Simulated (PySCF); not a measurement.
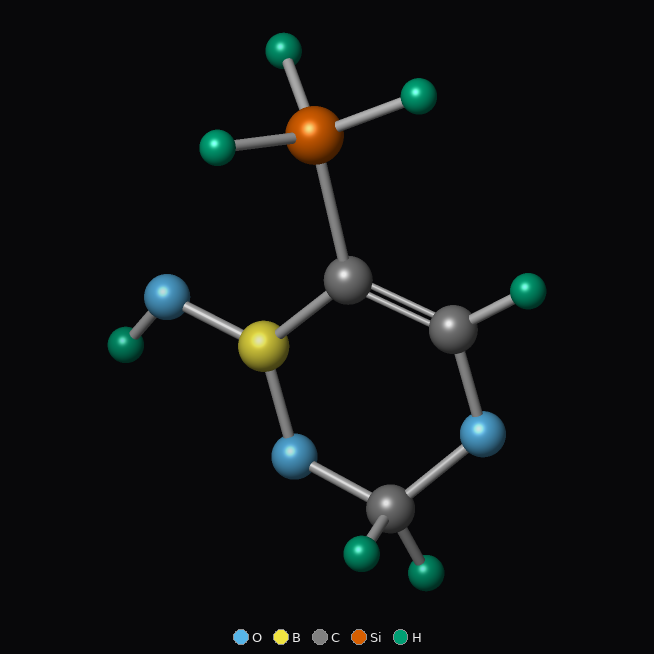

Computed geometry: GFN2-xTB optimisation. No frequency run is at hand to confirm it as a minimum. Level of theory: ωB97X-D/def2-SVPD, gas phase (PySCF 2.14.0). Excitations: vertical, linear response.

What does the calculation give?

The species is C3H7BO3Si (`OB1OCOC=C1[SiH3]`).
- dipole moment: 1.60 D
- HOMO energy (Kohn–Sham orbital): −9.01 eV
- LUMO energy (Kohn–Sham orbital): 1.11 eV
- HOMO–LUMO gap: 10.12 eV
- mean static polarisability: 84.1 bohr³
- lowest vertical singlet excitation: 5.76 eV
- its oscillator strength: 0.142

The geometry is semi-empirical. Around B, Si such bond lengths and angles can be off by a tenth of an ångström or more and by several degrees, and values that hang on the shape move with them.

Cost: the TDDFT wB97X-D/def2-SVPD run behind this (15 atoms in its input) took 91 s of wall time on one thread of Arm Neoverse N1, with a peak memory of 0.96 GiB. The host was shared, so the time is rough.
